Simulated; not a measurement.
## Geometry relaxation, with input and output: CH₃Si

CH₃Si, multiplicity 2, computed with wB97X-V/def2-SVP, UKS.

Figures and captions count atoms from 1; the log counts them from 0 in places.

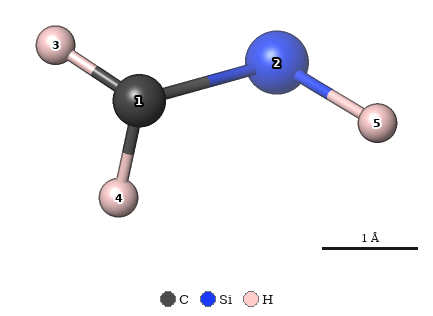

Fig. 1: The structure as given in the input (ball-and-stick view, seen at a tilt; atoms are numbered from 1 in the order of the input). Bond lengths as drawn: C–H 1.10 to 1.11 Å, C–Si 1.89 Å and H–Si 1.53 Å.

### The input
```yaml
crystal:
  periodic: [false, false, false]
  atoms:
    - {symbol: C, position_ang: [0.423400, -0.563800, -0.158900]}
    - {symbol: Si, position_ang: [1.475100, -0.358700, 1.398700]}
    - {symbol: H, position_ang: [1.051000, -0.864800, -1.004300]}
    - {symbol: H, position_ang: [-0.103000, -1.497700, 0.133400]}
    - {symbol: H, position_ang: [0.401100, 0.410600, 2.175300]}
basis:
  gaussian: {orbitals: def2-SVP}
magnetization: {spin_polarized: true, initial_magnetization: 1}
hamiltonian: {xc: {name: wB97X-V}}
relax: {}
```

Command:
```bash
dft run molecule.yaml --threads 1 --pin off --max-ram 3480MiB --events-out events.jsonl --progress --plain --runs-dir runs
```

### The program's output
```
The last accepted step is kept in runs//last_step.txt (removed where the run ends without a failure and the disk answers)
Functional definition: wB97X-V
  name "wB97X-V"
  parameter omega = 0.3/bohr
  parameter cx = 0.167
  parameter cx1 = 0.603
  parameter cx2 = 1.194
  parameter css0 = 0.556
  parameter css1 = -0.257
  parameter cos0 = 1.219
  parameter cos1 = -1.850
  parameter b = 6.0
  parameter c = 0.01
  exchange = spin_sum(e_x_unif_sr(omega)*poly(b97_u_x, 1 - cx, cx1, cx2)) + cx*exact_x_sr(omega) + exact_x_lr(omega)
  correlation = spin_sum(e_c_pw_same_spin*poly(b97_u_same, css0, css1))
      + integral(e_c_pw_opposite_spin*poly(b97_u_opposite, cos0, cos1)) + vv10(b, c)
500 factors; integrals over basis functions are off by at most 3.0e-4 eV
196 factors; integrals over basis functions are off by at most 5.3e-7 eV
mean field evaluation 1: about -8949.8517 eV, gradient 2.6e1 eV
mean field evaluation 2: about -8947.3635 eV, gradient 3.3e1 eV
mean field evaluation 4: about -8954.3778 eV, gradient 1.4e0 eV
mean field evaluation 8: about -8954.5418 eV, gradient 1.9e-1 eV
mean field evaluation 16: about -8954.5444 eV, gradient 1.2e-3 eV
mean field -8954.54438747 eV, -329.0734366314 hartree, gradient 4.2e-5 eV, S^2 0.818933; 2 other end points of the search recorded, 0 dependent functions left out
the calculation of the forces begins
reference -8954.54438637 eV, -329.0734365910 hartree; 12, 11 occupied and 35, 36 virtual orbitals, 500 factors
relax step   1: F+E_penalty+E_count = -8954.54438747 eV  Δ(F+E_penalty+E_count) = +0.000e0 eV  max|allowed force component| = 2.093e0 eV/Å  Δτ_max = 0.0000 Å  (44 SCF iters, accepted)
these checks for a lower state are left out or cut short: starts, cluster_reference, orbital_swaps, neighbouring_geometries, increment
500 factors; integrals over basis functions are off by at most 3.4e-4 eV
196 factors; integrals over basis functions are off by at most 6.2e-7 eV
mean field evaluation 32: about -8954.9144 eV, gradient 4.8e-2 eV
mean field -8954.91438706 eV, -329.0870338654 hartree, gradient 4.4e-5 eV, S^2 0.869688; 0 other end points of the search recorded, 0 dependent functions left out
[... from here on the field's lines of each further geometry are left out, up to the last ...]
relax step   2: F+E_penalty+E_count = -8954.91438706 eV  Δ(F+E_penalty+E_count) = -3.700e-1 eV  max|allowed force component| = 1.419e0 eV/Å  Δτ_max = 0.1853 Å  (40 SCF iters, accepted)
relax step   3: F+E_penalty+E_count = -8955.12971014 eV  Δ(F+E_penalty+E_count) = -2.153e-1 eV  max|allowed force component| = 8.648e-1 eV/Å  Δτ_max = 0.1998 Å  (40 SCF iters, accepted)
relax step   4: F+E_penalty+E_count = -8955.16315738 eV  Δ(F+E_penalty+E_count) = -3.345e-2 eV  max|allowed force component| = 6.016e-1 eV/Å  Δτ_max = 0.0961 Å  (47 SCF iters, accepted)
relax step   5: F+E_penalty+E_count = -8955.17389755 eV  Δ(F+E_penalty+E_count) = -1.074e-2 eV  max|allowed force component| = 3.127e-1 eV/Å  Δτ_max = 0.0709 Å  (39 SCF iters, accepted)
relax step   6: F+E_penalty+E_count = -8955.11868590 eV  Δ(F+E_penalty+E_count) = +5.521e-2 eV  max|allowed force component| = 6.218e-1 eV/Å  Δτ_max = 0.1998 Å  (58 SCF iters, rejected (line search))
relax step   7: F+E_penalty+E_count = -8955.18898509 eV  Δ(F+E_penalty+E_count) = -1.509e-2 eV  max|allowed force component| = 1.819e-1 eV/Å  Δτ_max = 0.0719 Å  (42 SCF iters, accepted)
relax step   8: F+E_penalty+E_count = -8955.19157503 eV  Δ(F+E_penalty+E_count) = -2.590e-3 eV  max|allowed force component| = 6.145e-2 eV/Å  Δτ_max = 0.0145 Å  (36 SCF iters, accepted)
relax step   9: F+E_penalty+E_count = -8955.19241455 eV  Δ(F+E_penalty+E_count) = -8.395e-4 eV  max|allowed force component| = 5.577e-2 eV/Å  Δτ_max = 0.0170 Å  (38 SCF iters, accepted)
relax step  10: F+E_penalty+E_count = -8955.19307171 eV  Δ(F+E_penalty+E_count) = -6.572e-4 eV  max|allowed force component| = 6.294e-2 eV/Å  Δτ_max = 0.0145 Å  (36 SCF iters, accepted)
relax step  11: F+E_penalty+E_count = -8955.19327177 eV  Δ(F+E_penalty+E_count) = -2.001e-4 eV  max|allowed force component| = 6.641e-2 eV/Å  Δτ_max = 0.0105 Å  (36 SCF iters, accepted)
relax step  12: F+E_penalty+E_count = -8955.19352637 eV  Δ(F+E_penalty+E_count) = -2.546e-4 eV  max|allowed force component| = 5.621e-2 eV/Å  Δτ_max = 0.0094 Å  (37 SCF iters, accepted)
relax step  13: F+E_penalty+E_count = -8955.19692727 eV  Δ(F+E_penalty+E_count) = -3.401e-3 eV  max|allowed force component| = 1.716e-1 eV/Å  Δτ_max = 0.0613 Å  (56 SCF iters, accepted)
relax step  14: F+E_penalty+E_count = -8955.18836901 eV  Δ(F+E_penalty+E_count) = +8.558e-3 eV  max|allowed force component| = 1.245e0 eV/Å  Δτ_max = 0.1542 Å  (46 SCF iters, rejected (line search))
relax step  15: F+E_penalty+E_count = -8955.21624264 eV  Δ(F+E_penalty+E_count) = -1.932e-2 eV  max|allowed force component| = 4.268e-1 eV/Å  Δτ_max = 0.0667 Å  (61 SCF iters, accepted)
relax step  16: F+E_penalty+E_count = -8955.23713860 eV  Δ(F+E_penalty+E_count) = -2.090e-2 eV  max|allowed force component| = 6.368e-1 eV/Å  Δτ_max = 0.0985 Å  (42 SCF iters, accepted)
relax step  17: F+E_penalty+E_count = -8955.25997848 eV  Δ(F+E_penalty+E_count) = -2.284e-2 eV  max|allowed force component| = 1.890e-1 eV/Å  Δτ_max = 0.0330 Å  (41 SCF iters, accepted)
relax step  18: F+E_penalty+E_count = -8955.22708391 eV  Δ(F+E_penalty+E_count) = +3.289e-2 eV  max|allowed force component| = 3.962e-1 eV/Å  Δτ_max = 0.1979 Å  (49 SCF iters, rejected (line search))
relax step  19: F+E_penalty+E_count = -8955.26690259 eV  Δ(F+E_penalty+E_count) = -6.924e-3 eV  max|allowed force component| = 7.972e-2 eV/Å  Δτ_max = 0.0561 Å  (40 SCF iters, accepted)
relax step  20: F+E_penalty+E_count = -8955.26702852 eV  Δ(F+E_penalty+E_count) = -1.259e-4 eV  max|allowed force component| = 5.057e-2 eV/Å  Δτ_max = 0.0098 Å  (37 SCF iters, accepted)
the calculation of the forces begins
reference -8955.26729255 eV, -329.1000029029 hartree; 12, 11 occupied and 35, 36 virtual orbitals, 500 factors
relax step  21: F+E_penalty+E_count = -8955.26729335 eV  Δ(F+E_penalty+E_count) = -2.648e-4 eV  max|allowed force component| = 4.939e-3 eV/Å  Δτ_max = 0.0049 Å  (35 SCF iters, accepted)
500 factors; integrals over basis functions are off by at most 2.9e-4 eV
196 factors; integrals over basis functions are off by at most 7.6e-7 eV
mean field evaluation 192: about -8954.2244 eV, gradient 6.5e0 eV
```

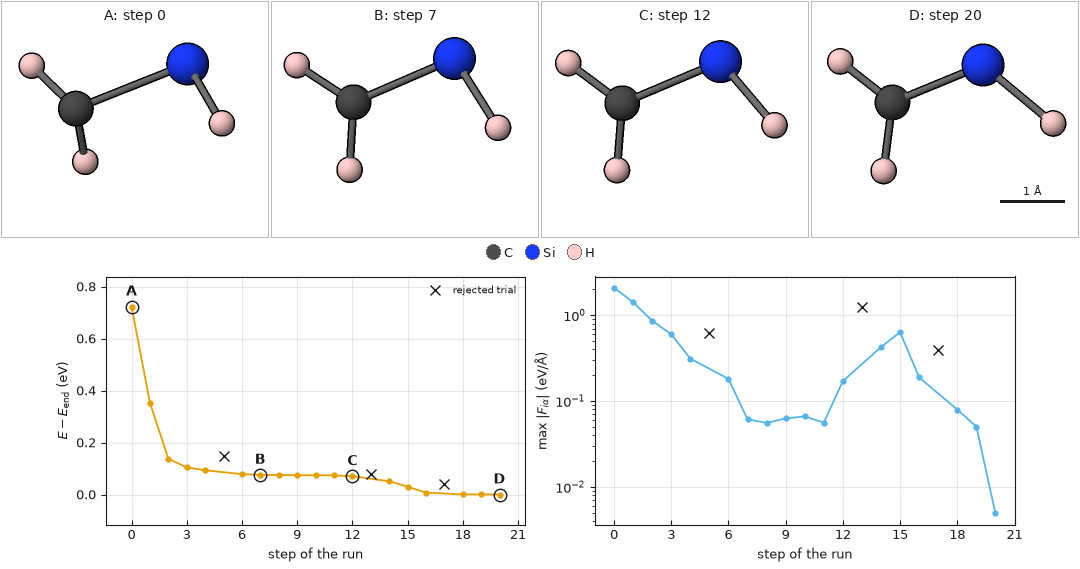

Fig. 2: Frames of the relaxation (ball-and-stick view, seen at a tilt) above the curves, on which the letters mark them (the first geometry is step 0 here and step 1 in the log).

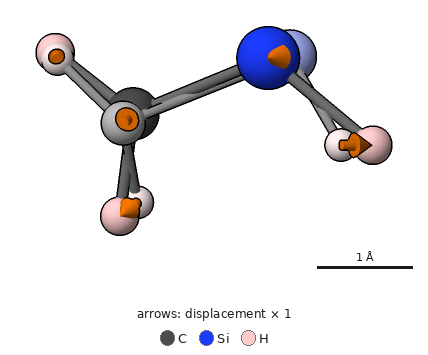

Fig. 3: Start (faint) and end (solid) with the displacements as orange arrows, at true length (ball-and-stick view, seen at a tilt). The two geometries are laid on each other by the best rigid fit. The largest move after the best rigid fit is that of Si2, 0.51 Å. By element the largest moves are Si 0.51 Å, H 0.38 Å, C 0.36 Å. Distances before and after: C1–Si2 1.891 → 1.708 Å, Si2–H5 1.532 → 1.502 Å, C1–H4 1.111 → 1.098 Å. Among the angles that change: C1–Si2–H5 94.7° → 122.0°, Si2–C1–H4 97.9° → 120.4°, Si2–C1–H3 110.3° → 123.7°. The energy falls by 0.723 eV in 20 geometry steps. The largest force component goes from 2.1 to 0.0049 eV/Å. The line search rejected the trial steps at points 5, 13, 17 (counted from 0) and went back. (Atoms are counted from 1 in the order of the input.)

```
mean field -8955.26729335 eV, -329.1000029326 hartree, gradient 2.4e-5 eV, S^2 0.765381; 5 other end points of the search recorded, 0 dependent functions left out
the calculation of the forces begins
reference -8955.26729255 eV, -329.1000029029 hartree; 12, 11 occupied and 35, 36 virtual orbitals, 500 factors
Total energy: -8955.26729255 eV, -329.1000029029 hartree
Atom 0 at     0.636582    -0.848810    -0.095169 Å, force     0.000974     0.002326     0.004407 eV/Å
Atom 1 at     1.274350     0.061503     1.201107 Å, force    -0.001489    -0.003061    -0.004939 eV/Å
Atom 2 at     1.156334    -0.995215    -1.047234 Å, force     0.002016     0.001055    -0.000327 eV/Å
Atom 3 at    -0.347115    -1.329473    -0.006750 Å, force    -0.000906     0.000562     0.002353 eV/Å
Atom 4 at     0.527448     0.237596     2.492247 Å, force    -0.000595    -0.000881    -0.001495 eV/Å
Dipole moment:     0.042197     0.070029     0.107922 e Å
```

### Trajectory as extended XYZ (Å, eV, eV/Å), 21 frames, from step=1 to step=21
```
5
Properties=species:S:1:pos:R:3:forces:R:3 step=1 energy=-8954.54439
C     0.4234   -0.5638   -0.1589    2.0933  -1.0390   1.4909
Si    1.4751   -0.3587    1.3987   -1.2248   0.6684  -0.8941
H     1.0510   -0.8648   -1.0043   -0.2408   0.3415  -0.8458
H    -0.1030   -1.4977    0.1334   -0.8497   0.1694  -0.0841
H     0.4011    0.4106    2.1753    0.2220  -0.1403   0.3331
5
Properties=species:S:1:pos:R:3:forces:R:3 step=2 energy=-8954.91439
C     0.5669   -0.6684   -0.1685    0.0887  -1.4186   1.3220
Si    1.4613   -0.2131    1.4200   -0.5535   0.0760  -1.1887
H     1.0408   -0.9248   -1.1546   -0.2023   0.4660   0.6931
H    -0.2210   -1.4735    0.0868    0.5909   1.1863  -0.4190
H     0.3996    0.4053    2.3605    0.0761  -0.3096  -0.4074
5
Properties=species:S:1:pos:R:3:forces:R:3 step=3 energy=-8955.12971
C     0.6161   -0.7123   -0.1065   -0.3209  -0.8648   0.0982
Si    1.5055   -0.1396    1.3246   -0.3362   0.1409   0.1933
H     1.0633   -0.9213   -1.1013   -0.3760   0.1438   0.3026
H    -0.2797   -1.3502    0.1773    0.7385   0.5350  -0.5255
H     0.3424    0.2490    2.2501    0.2946   0.0451  -0.0685
5
Properties=species:S:1:pos:R:3:forces:R:3 step=4 energy=-8955.16316
C     0.6482   -0.7991   -0.0805   -0.4441  -0.0237  -0.0947
Si    1.4937   -0.1453    1.3471   -0.0932  -0.0250  -0.0550
H     1.0383   -0.8636   -1.1224   -0.1991  -0.1059   0.5849
H    -0.2929   -1.3733    0.1305    0.6016   0.2105  -0.3231
H     0.3604    0.3069    2.2694    0.1348  -0.0559  -0.1122
5
Properties=species:S:1:pos:R:3:forces:R:3 step=5 energy=-8955.17390
C     0.6098   -0.7583   -0.0665   -0.0251  -0.3127  -0.1713
Si    1.4959   -0.1936    1.3634    0.1021   0.2315   0.0735
H     1.0198   -0.8452   -1.0808    0.0576   0.0135  -0.0266
H    -0.2560   -1.4215    0.0940   -0.1216   0.1197  -0.0204
H     0.3781    0.3442    2.2341   -0.0130  -0.0519   0.1449
5
Properties=species:S:1:pos:R:3:forces:R:3 step=6 energy=-8955.11869 accepted=F
C     0.6301   -0.8063   -0.0747    0.1087   0.5342  -0.0020
Si    1.4674   -0.0147    1.2792   -0.4440  -0.6218  -0.0302
H     1.0830   -0.9538   -1.0648   -0.0468   0.0690   0.0137
H    -0.3347   -1.3210    0.0586    0.2285  -0.2569   0.1754
H     0.4019    0.2213    2.3459    0.1536   0.2755  -0.1570
5
Properties=species:S:1:pos:R:3:forces:R:3 step=7 energy=-8955.18899
C     0.6211   -0.7737   -0.0836   -0.0733  -0.0696   0.0653
Si    1.4836   -0.1285    1.3368   -0.1131  -0.0641  -0.1095
H     1.0473   -0.8918   -1.0936   -0.0501   0.0398   0.1645
H    -0.2869   -1.3845    0.0910    0.1819   0.0876  -0.0703
H     0.3825    0.3042    2.2936    0.0546   0.0063  -0.0500
5
Properties=species:S:1:pos:R:3:forces:R:3 step=8 energy=-8955.19158
C     0.6198   -0.7776   -0.0754   -0.0410  -0.0321  -0.0391
Si    1.4843   -0.1359    1.3373   -0.0234  -0.0179  -0.0336
H     1.0425   -0.8811   -1.0851    0.0067   0.0169   0.0614
H    -0.2838   -1.3898    0.0847    0.0432   0.0153  -0.0105
H     0.3849    0.3100    2.2828    0.0145   0.0178   0.0217
5
Properties=species:S:1:pos:R:3:forces:R:3 step=9 energy=-8955.19241
C     0.6161   -0.7814   -0.0782   -0.0046   0.0357   0.0361
Si    1.4759   -0.1294    1.3297   -0.0558  -0.0385  -0.0306
H     1.0507   -0.8838   -1.0812    0.0083   0.0020   0.0048
H    -0.2882   -1.3916    0.0764    0.0255  -0.0128  -0.0033
H     0.3931    0.3118    2.2976    0.0266   0.0135  -0.0070
5
Properties=species:S:1:pos:R:3:forces:R:3 step=10 energy=-8955.19307
C     0.6098   -0.7806   -0.0804    0.0453   0.0387   0.0629
Si    1.4676   -0.1307    1.3248   -0.0613  -0.0130  -0.0079
H     1.0571   -0.8830   -1.0764    0.0066  -0.0059  -0.0446
H    -0.2885   -1.3985    0.0688   -0.0200  -0.0199   0.0018
H     0.4016    0.3184    2.3074    0.0293   0.0001  -0.0122
5
Properties=species:S:1:pos:R:3:forces:R:3 step=11 energy=-8955.19327
C     0.6086   -0.7835   -0.0812    0.0438   0.0526   0.0664
Si    1.4615   -0.1324    1.3231   -0.0533  -0.0009  -0.0069
H     1.0598   -0.8803   -1.0759    0.0072  -0.0193  -0.0421
H    -0.2891   -1.4028    0.0641   -0.0245  -0.0178   0.0000
H     0.4068    0.3245    2.3140    0.0268  -0.0146  -0.0173
5
Properties=species:S:1:pos:R:3:forces:R:3 step=12 energy=-8955.19353
C     0.6070   -0.7827   -0.0828    0.0490   0.0292   0.0403
Si    1.4550   -0.1307    1.3195   -0.0562   0.0094   0.0026
H     1.0639   -0.8828   -1.0751   -0.0029  -0.0148  -0.0250
H    -0.2899   -1.4043    0.0607   -0.0197  -0.0043   0.0022
H     0.4116    0.3261    2.3220    0.0297  -0.0194  -0.0201
5
Properties=species:S:1:pos:R:3:forces:R:3 step=13 energy=-8955.19693
C     0.6008   -0.7830   -0.0921    0.1264  -0.1174  -0.1194
Si    1.4114   -0.1139    1.2936   -0.1716   0.0983   0.0599
H     1.0900   -0.9011   -1.0710   -0.0654   0.0053   0.1032
H    -0.2970   -1.4081    0.0390    0.0014   0.0897   0.0137
H     0.4424    0.3316    2.3747    0.1092  -0.0760  -0.0574
5
Properties=species:S:1:pos:R:3:forces:R:3 step=14 energy=-8955.18837 accepted=F
C     0.5862   -0.7963   -0.1133   -0.0846  -0.8583  -0.9434
Si    1.3021   -0.0634    1.2268    0.1083   0.8817   1.2449
H     1.1569   -0.9419   -1.0547   -0.3031   0.0827   0.3820
H    -0.3205   -1.4162   -0.0203   -0.0238   0.2386  -0.0827
H     0.5229    0.3435    2.5057    0.3032  -0.3447  -0.6008
5
Properties=species:S:1:pos:R:3:forces:R:3 step=15 energy=-8955.21624
C     0.6022   -0.8014   -0.0990    0.2885  -0.0868  -0.0686
Si    1.3686   -0.0733    1.2625   -0.4268   0.1155   0.0594
H     1.1182   -0.9238   -1.0642   -0.0952  -0.0166   0.1500
H    -0.3154   -1.3990    0.0133   -0.0099   0.1279   0.0192
H     0.4740    0.3231    2.4317    0.2434  -0.1400  -0.1600
5
Properties=species:S:1:pos:R:3:forces:R:3 step=16 energy=-8955.23714
C     0.6075   -0.8323   -0.1049    0.1204  -0.2101  -0.2894
Si    1.3058   -0.0127    1.2169   -0.3146   0.3292   0.6368
H     1.1568   -0.9542   -1.0538   -0.1771  -0.0205   0.2117
H    -0.3416   -1.3833   -0.0221    0.0361   0.1176  -0.0241
H     0.5192    0.3080    2.5081    0.3352  -0.2162  -0.5350
5
Properties=species:S:1:pos:R:3:forces:R:3 step=17 energy=-8955.25998
C     0.6149   -0.8402   -0.1005    0.1019  -0.0584  -0.0548
Si    1.2852    0.0130    1.2145   -0.0260   0.1772   0.1890
H     1.1580   -0.9652   -1.0434   -0.0331  -0.0351  -0.0065
H    -0.3430   -1.3660   -0.0224   -0.1008   0.0073  -0.0071
H     0.5324    0.2840    2.4961    0.0580  -0.0911  -0.1206
5
Properties=species:S:1:pos:R:3:forces:R:3 step=18 energy=-8955.22708 accepted=F
C     0.6551   -0.8478   -0.0965   -0.0729   0.0513   0.3962
Si    1.2163    0.1903    1.1599   -0.0139  -0.3743  -0.2110
H     1.1795   -1.0842   -1.0279   -0.0111   0.1999  -0.0404
H    -0.3620   -1.2677   -0.0092    0.1476   0.0059  -0.0017
H     0.5587    0.1349    2.5179   -0.0497   0.1172  -0.1431
5
Properties=species:S:1:pos:R:3:forces:R:3 step=19 energy=-8955.26690
C     0.6352   -0.8523   -0.0906    0.0100  -0.0039  -0.0797
Si    1.2748    0.0660    1.1991   -0.0427  -0.0242   0.0169
H     1.1577   -0.9934   -1.0435   -0.0139  -0.0005   0.0347
H    -0.3510   -1.3319   -0.0141    0.0319   0.0202   0.0310
H     0.5308    0.2372    2.4933    0.0147   0.0084  -0.0029
5
Properties=species:S:1:pos:R:3:forces:R:3 step=20 energy=-8955.26703
C     0.6371   -0.8488   -0.0977   -0.0074   0.0047   0.0303
Si    1.2703    0.0591    1.2024    0.0506   0.0180  -0.0235
H     1.1569   -0.9959   -1.0498   -0.0001   0.0061   0.0106
H    -0.3458   -1.3293   -0.0062   -0.0201  -0.0146  -0.0134
H     0.5290    0.2405    2.4954   -0.0231  -0.0143  -0.0040
5
Properties=species:S:1:pos:R:3:forces:R:3 step=21 energy=-8955.26729
C     0.6366   -0.8488   -0.0952    0.0010   0.0023   0.0044
Si    1.2744    0.0615    1.2011   -0.0015  -0.0031  -0.0049
H     1.1563   -0.9952   -1.0472    0.0020   0.0011  -0.0003
H    -0.3471   -1.3295   -0.0067   -0.0009   0.0006   0.0024
H     0.5274    0.2376    2.4922   -0.0006  -0.0009  -0.0015
```

### Results in brief

| quantity | value |
| --- | --- |
| outcome | converged |
| total energy | −329.100003 hartree |
| basis functions | 47 |
| largest force | 0.006 eV/Å |
| ⟨S²⟩ | 0.765 |
| SCF solution under orbital rotations | stable |
| dipole moment | 0.65 D |
| hardware | 1 thread of Arm Neoverse V2, 24 GiB of memory available, shared host |
| wall time | 1.9 min |
| peak memory | 0.17 GiB |
